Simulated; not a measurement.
Consider CH2GeTeZn.

The calculation's input:

```
crystal:
  periodic: [false, false, false]
  atoms:
    - symbol: C
      position_ang: [-1.116697, -1.342228, 2.263778]
    - symbol: Ge
      position_ang: [-0.787813, -1.635370, 0.270827]
    - symbol: Te
      position_ang: [0.122490, -4.064450, 0.391229]
    - symbol: Zn
      position_ang: [-0.473542, -3.150072, 2.657756]
    - symbol: H
      position_ang: [-0.522337, -0.483326, 2.622111]
    - symbol: H
      position_ang: [-2.182014, -1.112121, 2.441127]
basis:
  gaussian: {orbitals: def2-TZVPD}
magnetization: {spin_polarized: false}
hamiltonian: {xc: {name: PBE0}}
output: {forces: true, orbitals: {seedname: orbitals}}
```

Command:

```sh
dft run input.yaml --threads 2 --pin off --max-ram 4350MiB --events-out events.jsonl --progress --plain --runs-dir runs
```

Geometry: PBE0-D3(BJ)/def2-SVP; core potentials replace the inner electrons of Te.

Method: isolated molecule in a Gaussian basis; Kohn-Sham density functional theory, functional PBE0.

Q: What can the converged electron density and electron localisation function tell about the bonding?

A: C–Zn (1.96 Å): ρ at the midpoint is about 0.7 e/Å³; the ELF peaks at about 0.90 in the valence shell of C, 0.7 Å from its nucleus, and is about 0.35 at the midpoint.
C–Ge (2.04 Å): ρ is about 0.74 e/Å³ halfway; the ELF peaks at about 0.90 in the valence shell of C, 0.7 Å from its nucleus, and is about 0.65 at the midpoint.
Zn–Te (2.52 Å): ρ is about 0.46 e/Å³ halfway; the ELF reaches about 0.60 near the midpoint.
Ge–Te (2.60 Å): the density is about 0.5 e/Å³ at the midpoint; the ELF peaks at about 0.70 in the valence shell of Te, 1.3 Å from its nucleus, and is about 0.70 at the midpoint.

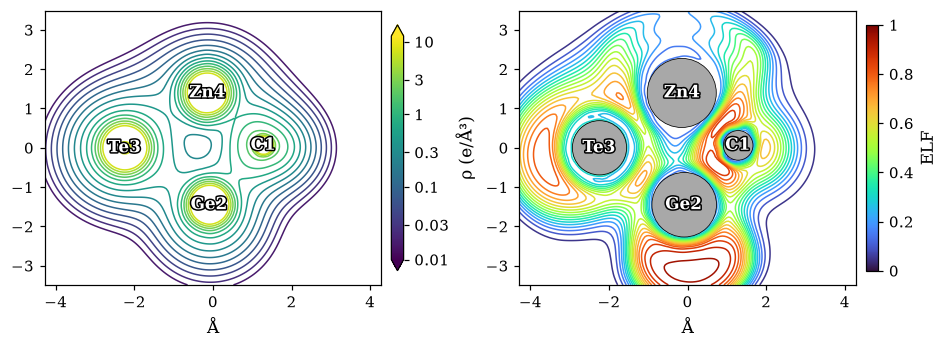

Computed electron density and electron localisation function on the plane of atoms Ge2, Te3 and Zn4, in this order. Grey discs cover the atomic cores in the ELF map. 

Time and hardware: the run behind this (6 atoms in its input) took 23 s on 2 threads of Intel Xeon at 2.5 GHz (Skylake/Cascade Lake). The host was shared with other jobs. The program was a development build.
